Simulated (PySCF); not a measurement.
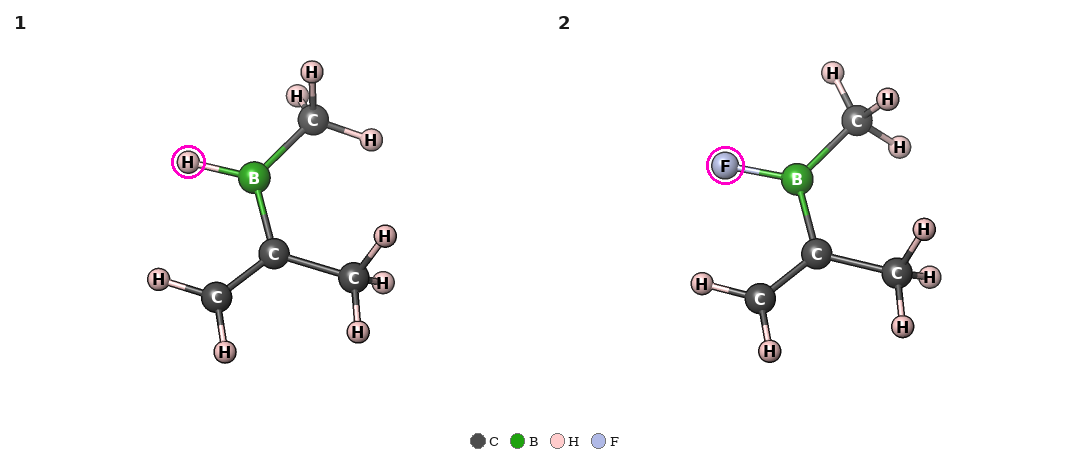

2 molecules with one skeleton, seen from the same side and at one scale; the atom that differs is circled. Charge 0, singlet. Computed geometries: PBE0-D3(BJ)/def2-SVP optimisations, one conformation each. Properties computed with PySCF 2.14.0.

One atom differs, called X below: H in panel 1, F in panel 2. Their formulas are C4H9B (`C=C(C)BC`), C4H8BF (`C=C(C)B(C)F`).

> In which is the dipole moment larger (PBE0/def2-TZVP)?

In panel 2 (X = F).

> In which is the HOMO–LUMO gap larger (PBE0/def2-TZVP)?

In panel 2 (X = F).

Give the values. With PBE0-D3(BJ)/def2-SVP: length of X–B (Å), mean angle C–B–X (°). With PBE0/def2-TZVP: dipole moment (D), HOMO energy (Kohn–Sham orbital) (eV), HOMO–LUMO gap (eV).

```csv
quantity,1 (H),2 (F),2 − 1
length of X–B (Å),1.216,1.337,+0.121
mean angle C–B–X (°),117.8,118.1,+0.3
dipole moment (D),0.70,1.49,+0.79
HOMO energy (Kohn–Sham orbital) (eV),−7.69,−7.68,+0.01
HOMO–LUMO gap (eV),6.19,6.48,+0.29
```

Wall-clock times with 14 atoms in the input: TDDFT PBE0/def2-TZVP, 28 s; PBE0/def2-TZVP NMR shielding, 31 s; PBE0-D3(BJ)/def2-SVP geometry optimisation (2 runs), 72 to 74 s each. They ran on one thread of Arm Neoverse N1 or Arm Neoverse V2. This isn't a like-for-like benchmark. The hosts were shared with other jobs.
